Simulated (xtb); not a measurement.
# C3H5Cl+ (SMILES [CH2+][CH]CCl): a chain of runs

Wanted: an optimisation with harmonic vibrations (doublet C3H5Cl+, GFN2-xTB), then an optimisation with harmonic vibrations (singlet AlH2BrF−, GFN2-xTB), then an optimisation with harmonic vibrations (doublet C3H7AlBrClF, GFN2-xTB) of C3H5Cl and its partners. 

Program for the calculation: xtb 6.7.1.

## 1. The molecule

The species is C3H5Cl+ (9 atoms), meant as a doublet with charge +1. SMILES: `[CH2+][CH]CCl`. The coordinates come from a GFN2-xTB relaxation. This is one conformer, not always the lowest. The run starts from this shape.

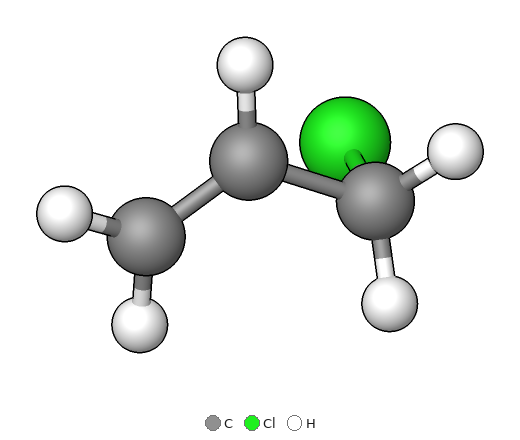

The structure, seen from a chosen angle (carbon grey, chlorine green, hydrogen white).

## 2. An optimisation with harmonic vibrations at GFN2-xTB (run 1)

Contents of xcontrol:

```
$chrg 1
$spin 1
$end
```

Contents of struc.xyz:

```xyz
9

C     -0.144860     1.262800    -0.536730
C      0.423730     0.061570    -0.360630
C      0.034030    -0.889090     0.737650
Cl    -1.183210    -1.755360    -0.239120
H      0.316850     2.009470    -1.171240
H     -1.057110     1.570370    -0.041010
H      1.209020    -0.292050    -1.019920
H     -0.437200    -0.407810     1.594790
H      0.838740    -1.559890     1.036200
```

The run is started by

```console
$ xtb --ohess tight -I xcontrol -- struc.xyz > run.log
```

What it wrote:

```text
* xtb version 6.7.1
[...]
          :  # basis functions                  27          :
[...]
          :  # electrons                        23          :
[...]
          :  Hamiltonian                  GFN2-xTB          :
[...]
          :  net charge                          1          :
          :  unpaired electrons                  1          :
[...]
   *** convergence criteria satisfied after 14 iterations ***
[...]
   *** GEOMETRY OPTIMIZATION CONVERGED AFTER 3 ITERATIONS ***
[...]
   *** convergence criteria satisfied after 3 iterations ***
[...]
         ::                     SUMMARY                     ::
         :::::::::::::::::::::::::::::::::::::::::::::::::::::
         :: total energy             -12.958965178475 Eh    ::
         :: gradient norm              0.000454273566 Eh/a0 ::
         :: HOMO-LUMO gap              4.297743198154 eV    ::
         ::.................................................::
         :: SCC energy               -13.111144914753 Eh    ::
         :: -> isotropic ES            0.106083857274 Eh    ::
         :: -> anisotropic ES         -0.018343169957 Eh    ::
         :: -> anisotropic XC          0.008798525347 Eh    ::
         :: -> dispersion             -0.003788889571 Eh    ::
         :: repulsion energy           0.152179736278 Eh    ::
         :: add. restraining           0.000000000000 Eh    ::
         :: total charge               1.000000000000 e     ::
         :::::::::::::::::::::::::::::::::::::::::::::::::::::
[...]
        12        1.0001           -0.6285947             -17.1049 (HOMO)
        13                         -0.4706549             -12.8072 (LUMO)
[...]
     #   Z          covCN         q      C6AA      α(0)
     1   6 C        2.835    -0.025    28.608     8.765
     2   6 C        3.160     0.033    26.942     8.485
     3   6 C        3.717    -0.002    20.735     6.505
     4  17 Cl       1.165     0.183    93.893    14.825
     5   1 H        0.925     0.175     1.234     1.737
     6   1 H        0.925     0.160     1.327     1.801
     7   1 H        0.925     0.160     1.329     1.803
     8   1 H        0.925     0.155     1.358     1.823
     9   1 H        0.925     0.160     1.324     1.799
[...]
          | TOTAL ENERGY              -12.958965178681 Eh   |
          | TOTAL ENTHALPY            -12.886281628625 Eh   |
          | TOTAL FREE ENERGY         -12.920357732063 Eh   |
          | GRADIENT NORM               0.000454126269 Eh/α |
[...]
```

Standard error:

```text
normal termination of xtb
```

It also wrote vibspectrum:

```text
$vibrational spectrum
#  mode     symmetry     wave number   IR intensity    selection rules
#                         cm**(-1)      (km*mol⁻¹)        IR
     1                      -0.00         0.00000          -
     2                      -0.00         0.00000          -
     3                      -0.00         0.00000          -
     4                       0.00         0.00000          -
     5                       0.00         0.00000          -
     6                       0.00         0.00000          -
     7        a            117.88         6.45063         YES
     8        a            221.45        11.83709         YES
     9        a            386.97         3.00188         YES
    10        a            564.66        35.95273         YES
    11        a            689.07         8.27736         YES
    12        a            862.49         4.40150         YES
    13        a            878.62        65.68778         YES
    14        a            899.32        31.29822         YES
    15        a            938.64        12.60388         YES
    16        a           1007.43         1.64404         YES
    17        a           1083.03         7.11657         YES
    18        a           1152.49         0.66844         YES
    19        a           1208.32         2.36292         YES
    20        a           1307.50        62.84636         YES
    21        a           1386.36        14.40200         YES
    22        a           1467.61         2.57982         YES
    23        a           2988.55        21.73237         YES
    24        a           3002.93        10.76281         YES
    25        a           3019.31        28.74457         YES
    26        a           3035.12       149.37698         YES
    27        a           3065.95        25.29271         YES
$end
```

It also wrote xtbopt.xyz:

```text
9
 energy: -12.958965178475 gnorm: 0.000454273566 xtb: 6.7.1
C           -0.14583890753918        1.26173326808755       -0.53811410779087
C            0.42537762977534        0.06189970349989       -0.35993376018192
C            0.03542130053379       -0.88910338298099        0.73851808837952
Cl          -1.18688031435509       -1.74955231830926       -0.23798101599230
H            0.31529473888405        2.01170654792604       -1.17032468068866
H           -1.05968748593664        1.56612024690560       -0.04477544298458
H            1.21277508947120       -0.29112657763824       -1.01808085264197
H           -0.43371331133168       -0.40774368008190        1.59603151232861
H            0.83724126051567       -1.56392380737378        1.03465025958962
```

Run time: 0.38 s. Hardware: 1 thread of Intel Xeon Platinum 8259CL at 2.50GHz (Skylake/Cascade Lake), shared host.

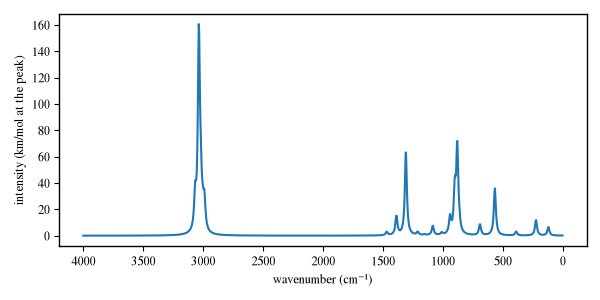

Harmonic infrared spectrum, unscaled, lines broadened by 10 cm⁻¹.

## 3. AlH2BrF−: an optimisation with harmonic vibrations at GFN2-xTB (run 2)

Contents of mol.xyz:

```xyz
5

F     -1.21343000     0.30553000     1.20796000
Al    -0.12815000     0.08251000    -0.06601000
Br     1.75518000    -1.06762000     0.63791000
H     -0.79640000    -0.80687000    -1.19134000
H      0.38280000     1.48646000    -0.58853000
```

The run is started by

```console
$ xtb mol.xyz --chrg -1 --ohess tight > xtb.out
```

What it wrote:

```text
* xtb version 6.7.1
[...]
          :  # basis functions                  26          :
[...]
          :  # electrons                        20          :
[...]
          :  Hamiltonian                  GFN2-xTB          :
[...]
          :  net charge                         -1          :
          :  unpaired electrons                  0          :
[...]
   *** convergence criteria satisfied after 14 iterations ***
[...]
   *** GEOMETRY OPTIMIZATION CONVERGED AFTER 1 ITERATIONS ***
[...]
   *** convergence criteria satisfied after 3 iterations ***
[...]
         ::                     SUMMARY                     ::
         :::::::::::::::::::::::::::::::::::::::::::::::::::::
         :: total energy             -11.347151094031 Eh    ::
         :: gradient norm              0.000623529931 Eh/a0 ::
         :: HOMO-LUMO gap              7.554007823076 eV    ::
         ::.................................................::
         :: SCC energy               -11.374436947705 Eh    ::
         :: -> isotropic ES            0.162884295259 Eh    ::
         :: -> anisotropic ES         -0.014749426811 Eh    ::
         :: -> anisotropic XC         -0.026117520184 Eh    ::
         :: -> dispersion             -0.004001679541 Eh    ::
         :: repulsion energy           0.027285853674 Eh    ::
         :: add. restraining           0.000000000000 Eh    ::
         :: total charge              -1.000000000000 e     ::
         :::::::::::::::::::::::::::::::::::::::::::::::::::::
[...]
        10        2.0000           -0.2294767              -6.2444 (HOMO)
        11                          0.0481280               1.3096 (LUMO)
[...]
     #   Z          covCN         q      C6AA      α(0)
     1   9 F        0.672    -0.366    13.123     4.276
     2  13 Al       3.206     0.386    92.973    19.648
     3  35 Br       0.790    -0.416   196.451    22.597
     4   1 H        0.872    -0.302    23.060     7.519
     5   1 H        0.872    -0.302    23.098     7.525
[...]
molecular dipole:
                 x           y           z       tot (Debye)
 q only:       -0.396       0.299      -0.369
   full:       -1.643       1.060      -0.833       5.402
molecular quadrupole (traceless):
[...]
          | TOTAL ENERGY              -11.347151094031 Eh   |
          | TOTAL ENTHALPY            -11.325992406643 Eh   |
          | TOTAL FREE ENERGY         -11.360337027489 Eh   |
          | GRADIENT NORM               0.000623530278 Eh/α |
[...]
```

Standard error:

```text
normal termination of xtb
```

It also wrote vibspectrum:

```text
$vibrational spectrum
#  mode     symmetry     wave number   IR intensity    selection rules
#                         cm**(-1)      (km*mol⁻¹)        IR
     1                      -0.00         0.00000          -
     2                      -0.00         0.00000          -
     3                       0.00         0.00000          -
     4                       0.00         0.00000          -
     5                       0.00         0.00000          -
     6                       0.00         0.00000          -
     7        a            142.14         6.10295         YES
     8        a            377.68         5.95176         YES
     9        a            449.36       157.86579         YES
    10        a            517.19         0.18712         YES
    11        a            645.86        21.50324         YES
    12        a            737.76       796.64210         YES
    13        a            799.99       409.00495         YES
    14        a           1553.75       601.47216         YES
    15        a           1622.50       199.43041         YES
$end
```

It took 0.15 s on 1 thread of Intel Xeon Platinum 8259CL at 2.50GHz (Skylake/Cascade Lake), shared host.

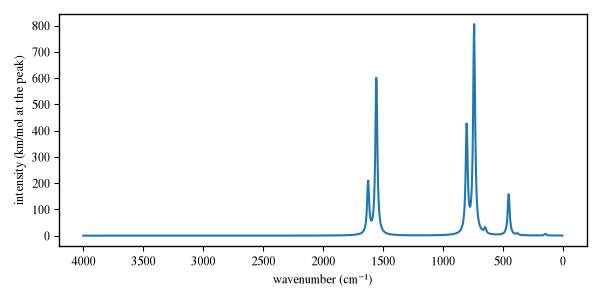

Harmonic infrared spectrum, unscaled, lines broadened by 10 cm⁻¹.

## 4. C3H7AlBrClF: an optimisation with harmonic vibrations at GFN2-xTB (run 3)

Contents of struc.xyz:

```xyz
14
start
C     -0.14486     1.26280    -0.53673
C      0.42373     0.06157    -0.36063
C      0.03403    -0.88909     0.73765
Cl    -1.18321    -1.75536    -0.23912
H      0.31685     2.00947    -1.17124
H     -1.05711     1.57037    -0.04101
H      1.20902    -0.29205    -1.01992
H     -0.43720    -0.40781     1.59479
H      0.83874    -1.55989     1.03620
F      0.99717    -0.17829    -3.54779
Al     2.19361    -1.16424    -4.21636
Br     1.47297    -2.11658    -6.20105
H      3.46581    -0.29528    -4.57741
H      2.50615    -2.36847    -3.23794
```

The run is started by

```console
$ xtb struc.xyz --ohess tight --uhf 1 --gfn2 > run.log
```

What it wrote:

```text
* xtb version 6.7.1
[...]
          :  # basis functions                  53          :
[...]
          :  # electrons                        43          :
[...]
          :  Hamiltonian                  GFN2-xTB          :
[...]
          :  net charge                          0          :
          :  unpaired electrons                  1          :
[...]
   *** convergence criteria satisfied after 32 iterations ***
[...]
   *** GEOMETRY OPTIMIZATION CONVERGED AFTER 88 ITERATIONS ***
[...]
   *** convergence criteria satisfied after 3 iterations ***
[...]
         ::                     SUMMARY                     ::
         :::::::::::::::::::::::::::::::::::::::::::::::::::::
         :: total energy             -24.504759747705 Eh    ::
         :: gradient norm              0.000599972166 Eh/a0 ::
         :: HOMO-LUMO gap              4.358736872039 eV    ::
         ::.................................................::
         :: SCC energy               -24.697141799002 Eh    ::
         :: -> isotropic ES            0.055403517484 Eh    ::
         :: -> anisotropic ES         -0.004401216428 Eh    ::
         :: -> anisotropic XC         -0.001733151778 Eh    ::
         :: -> dispersion             -0.011122918265 Eh    ::
         :: repulsion energy           0.192382051297 Eh    ::
         :: add. restraining           0.000000000000 Eh    ::
         :: total charge               0.000000000055 e     ::
         :::::::::::::::::::::::::::::::::::::::::::::::::::::
[...]
        22        1.0138           -0.4129184             -11.2361 (HOMO)
        23                         -0.2527377              -6.8773 (LUMO)
[...]
molecular dipole:
                 x           y           z       tot (Debye)
 q only:       -1.103      -0.117       1.458
   full:       -0.247      -0.478       1.873       4.952
molecular quadrupole (traceless):
[...]
 projected vibrational frequencies (cm⁻¹)
eigval :       -0.00    -0.00    -0.00     0.00     0.00     0.00
eigval :        4.10    38.60    49.13    62.04    72.59   112.25
eigval :      131.01   140.73   280.88   316.24   351.27   401.23
eigval :      432.82   492.36   592.83   603.09   724.20   775.12
eigval :      885.38   907.29   945.88  1013.68  1081.92  1152.33
eigval :     1213.04  1274.44  1386.21  1409.55  1414.93  1690.46
eigval :     1702.25  2963.69  2989.95  3066.14  3095.76  3127.89
 reduced masses (amu)
[...]
          | TOTAL ENERGY              -24.504759748045 Eh   |
          | TOTAL ENTHALPY            -24.407814031234 Eh   |
          | TOTAL FREE ENERGY         -24.461441076483 Eh   |
          | GRADIENT NORM               0.000599892237 Eh/α |
[...]
```

Standard error:

```text
normal termination of xtb
```

It also wrote xtbopt.xyz:

```text
14
 energy: -24.504759747705 gnorm: 0.000599972166 xtb: 6.7.1
C            0.11603735813203        0.98675626257414       -1.26288422655853
C            0.43249385540665        0.03180427530830       -0.40482545592535
C           -0.47457548767516       -1.10437726132335       -0.07919585975710
Cl           0.31896708515230       -2.66850985831016       -0.48377931451272
H            0.79121991777323        1.80093206955303       -1.46654987625476
H           -0.82802302895038        0.99995166973638       -1.78371080472407
H            1.38369599035811        0.03565237318999        0.11044751498938
H           -1.40110004189078       -1.06017679436989       -0.65174640455118
H           -0.68440290193448       -1.15609206146222        0.99065250995866
F            3.11311223568034        0.39328462197673       -2.38938227512443
Al           2.37748154960507       -0.77719339823460       -3.29250276440595
Br           0.49430202019057       -0.26400190127714       -4.51784964075622
H            3.40361915525802       -1.52479516543347       -4.19104632484203
H            1.59276420485666       -1.81617853407827       -2.35821351657738
```

It took 3.7 s on 1 thread of Intel Xeon Platinum 8259CL at 2.50GHz (Skylake/Cascade Lake), shared host.

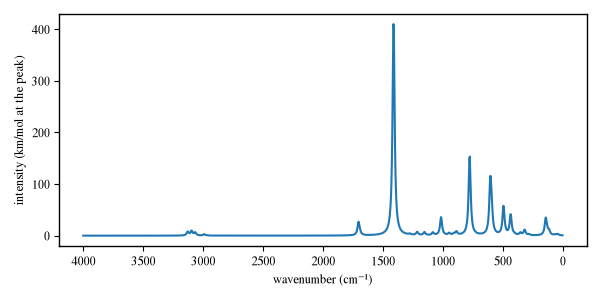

Harmonic infrared spectrum, unscaled, lines broadened by 10 cm⁻¹.

## 5. Summary of results

| quantity | value |
| --- | --- |
| run 1, GFN2-xTB: total energy at the end | -12.95897 Eh |
| run 1, GFN2-xTB: HOMO energy (partly filled) | -17.10 eV |
| run 1, GFN2-xTB: LUMO energy | -12.81 eV |
| run 1, GFN2-xTB: dispersion energy | -9.95 kJ/mol |
| run 1, GFN2-xTB: mean polarisability (D4 model) | 47.5 bohr³ |
| run 1, GFN2-xTB: lowest harmonic wavenumber | 118 cm⁻¹ |
| run 1, GFN2-xTB: highest harmonic wavenumber | 3066 cm⁻¹ |
| run 1, GFN2-xTB: zero-point energy | 175.2 kJ/mol |
| AlH2BrF−: total energy at the end | -11.34715 Eh |
| AlH2BrF−: HOMO energy | -6.24 eV |
| AlH2BrF−: LUMO energy | 1.31 eV |
| AlH2BrF−: HOMO–LUMO gap | 7.55 eV |
| AlH2BrF−: dispersion energy | -10.51 kJ/mol |
| AlH2BrF−: mean polarisability (D4 model) | 61.6 bohr³ |
| AlH2BrF−: lowest harmonic wavenumber | 142 cm⁻¹ |
| AlH2BrF−: highest harmonic wavenumber | 1622 cm⁻¹ |
| AlH2BrF−: zero-point energy | 40.9 kJ/mol |
| C3H7AlBrClF: total energy at the end | -24.50476 Eh |
| C3H7AlBrClF: dipole moment | 4.95 D |
| C3H7AlBrClF: HOMO energy (partly filled) | -11.24 eV |
| C3H7AlBrClF: LUMO energy | -6.88 eV |
| C3H7AlBrClF: dispersion energy | -29.20 kJ/mol |
| C3H7AlBrClF: mean polarisability (D4 model) | 103.1 bohr³ |
| C3H7AlBrClF: lowest harmonic wavenumber | 4 cm⁻¹ |
| C3H7AlBrClF: highest harmonic wavenumber | 3128 cm⁻¹ |
| C3H7AlBrClF: zero-point energy | 220.7 kJ/mol |

All 21 modes (run 1, GFN2-xTB) are real, so the shape is a minimum at this level. Mulliken charges (run 1, GFN2-xTB) run from -0.02 on C1 to +0.18 on Cl4. All 9 modes (AlH2BrF−) are real, so the shape is a minimum at this level. Mulliken charges (AlH2BrF−) run from -0.42 on Br3 to +0.39 on Al2. All 36 modes (C3H7AlBrClF) are real, though the softest (4 cm⁻¹) is within numerical noise. Mulliken charges (C3H7AlBrClF) run from -0.30 on F10 to +0.38 on Al11.
